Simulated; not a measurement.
A series of calculations on GaH₃OCl₂

## 1. Relaxation

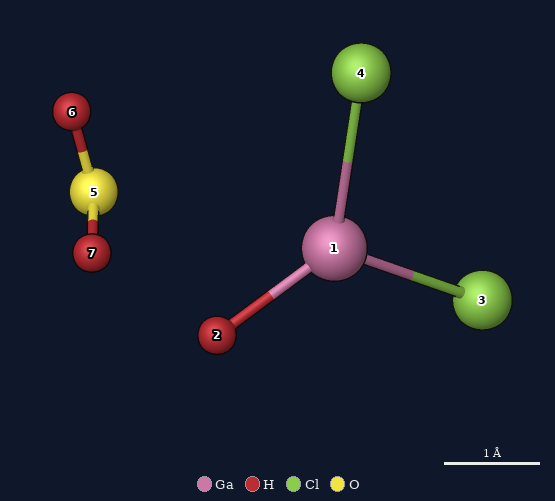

This is the input geometry for a relaxation of GaH3OCl2. The picture is a ball-and-stick view, seen from a free direction.

The run was meant to prepare an end point of a later path (reaction) calculation, from a guessed geometry; whether the relaxed structure still is that end point isn't judged here.

These are results of RKS revPBE/def2-SVP, not measurements.

Input file:
```yaml
crystal:
  periodic: [false, false, false]
  atoms:
    - { symbol: Ga, position_ang: [0.105124, 0.291897, -0.115685] }
    - { symbol: H, position_ang: [0.063919, 0.156865, 1.449281] }
    - { symbol: Cl, position_ang: [1.913184, 0.681203, -1.234294] }
    - { symbol: Cl, position_ang: [-1.75229, 0.252148, -1.241785] }
    - { symbol: O, position_ang: [0.144537, -2.46698, 1.000671] }
    - { symbol: H, position_ang: [-0.751285, -2.75741, 0.729918] }
    - { symbol: H, position_ang: [-0.050789, -1.705522, 1.609495] }
basis:
  gaussian: { orbitals: def2-SVP }
hamiltonian:
  xc: revpbe
relax:
  f_tol: 0.03
  max_steps: 50
output:
  orbitals: {}
```

Command:
```bash
dft run input.yaml --threads 2 --pin off --max-ram 3072MiB --backend cpu --events-out ev --progress --plain --runs-dir out
```

What does the optimiser find from here?

Answer. The energy falls by 54.7 kJ/mol in 9 geometry steps. Largest force component: 0.77 eV/Å at the start, 0.016 eV/Å at the end. The atom that moves furthest after the best rigid fit is H6 (0.68 Å). By element the largest moves are H 0.68 Å, Cl 0.57 Å, O 0.54 Å, Ga 0.32 Å. Near-neighbour distances that change, for instance: Ga1–O5 2.976 → 2.187 Å, Ga1–Cl4 2.172 → 2.220 Å, Ga1–Cl3 2.161 → 2.182 Å, O5–H7 0.994 → 0.978 Å. New bonds form, among them: Ga1–O5 (2.98 → 2.19 Å). Bond angles that change, for instance: Cl3–Ga1–Cl4 116.8° → 114.1°, H6–O5–H7 102.5° → 104.7°.

The structure at the end:

```xyz
7

Ga    0.1162    0.1044    0.1425
H     0.0639    0.8045    1.5467
Cl    1.8801    0.2359   -1.1357
Cl   -1.7786   -0.2438   -0.9613
O     0.1382   -2.0048    0.7199
H    -0.6533   -2.3131    0.2235
H    -0.0941   -2.1309    1.6620
```

The end point in the same view:

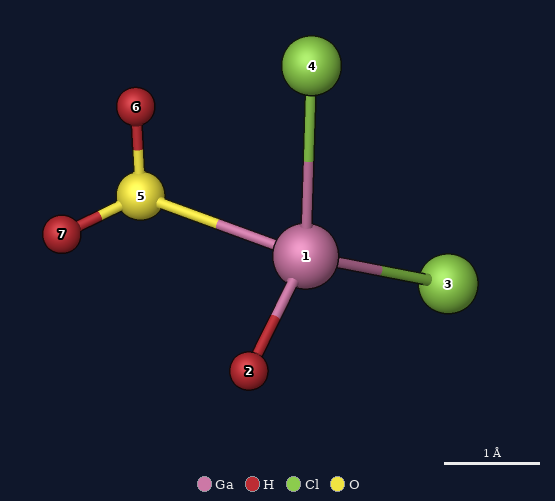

## 2. Relaxation

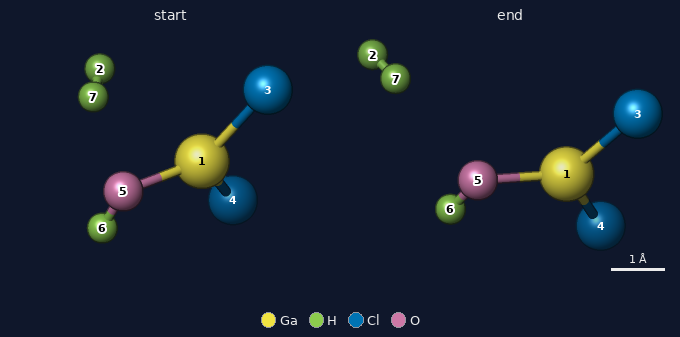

The structure of GaH3OCl2 before (left) and after (right) a relaxation, at one scale.

The picture is a ball-and-stick view, seen at a tilt.

The run was meant to prepare an end point of a later path (reaction) calculation, from a guessed geometry; whether the relaxed structure still is that end point isn't judged here.

Computed with RKS revPBE/def2-SVP. (no spin polarisation; force threshold 0.03 eV/Å; at most 50 steps)

Question: Describe what moved and what it gained.

Answer: After 19 accepted moves (20 points after the start) the energy has fallen by 13.5 kJ/mol. Largest force component: 1.8 eV/Å at the start, 0.028 eV/Å at the end. The line search rejected the trial step at point 8 of the run, counted from 0. The forces were under the threshold at step 9 (counted from 0), but the run went on from there. H2 moves most after the best rigid fit: 1.32 Å. Largest moves by element: H 1.32 Å, Cl 0.76 Å, Ga 0.54 Å, O 0.38 Å. Near-neighbour distances that change, for instance: H2–H7 0.722 → 0.767 Å, Ga1–Cl4 2.169 → 2.162 Å, Ga1–O5 1.796 → 1.801 Å, Ga1–Cl3 2.152 → 2.148 Å. Cost: 25 s on 2 threads of Intel(R) Xeon(R) Platinum 8488C (Sapphire Rapids), on a shared host, peak memory 0.16 GiB.

Limits of the set-up: the start holds two separate molecules, 2.2 Å apart at their closest, whose relative position is a soft coordinate and is computed without a dispersion correction.

## 3. Path

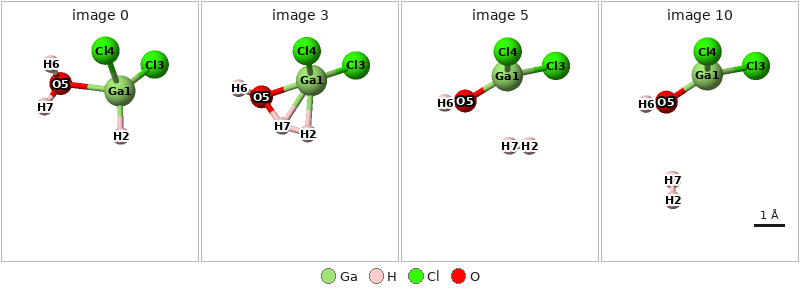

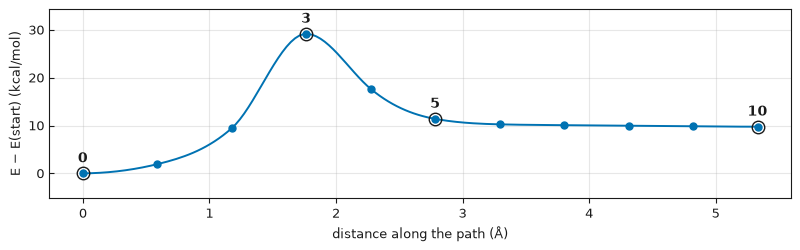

NEB run on GaH3OCl2. Images are numbered from 0 (start) to 10 (end). The picture is a ball-and-stick view, seen from a free direction.

Computed with an electronic-structure code, RKS revPBE/def2-SVP. Settings: 9 movable images; climbing image; force threshold 0.05 eV/Å; iteration limit 60; starting path through a guess of the saddle point.

Q: What happens along the path, and what is the barrier?

A: Breaking: Ga1–H2 (1.57 → 1.84 at the top → 4.47 Å), O5–H7 (0.98 → 1.35 at the top → 2.72 Å). Forming: H2–H7 (2.94 → 1.00 at the top → 0.77 Å). Forward barrier 29.2 kcal/mol, backward barrier 19.4 kcal/mol, with image 3 at the top; the reaction energy is +9.8 kcal/mol. The band converged in 15 iterations. The largest component of the band force went from 5.9 to 0.022 eV/Å. The climbing image converged on the top of the path. Its vibrational analysis gives one imaginary mode (1089i cm⁻¹), as a transition state must have.

Cost: 2.6 min on 2 threads of Intel(R) Xeon(R) Platinum 8488C (Sapphire Rapids), on a shared host, peak memory 0.16 GiB.
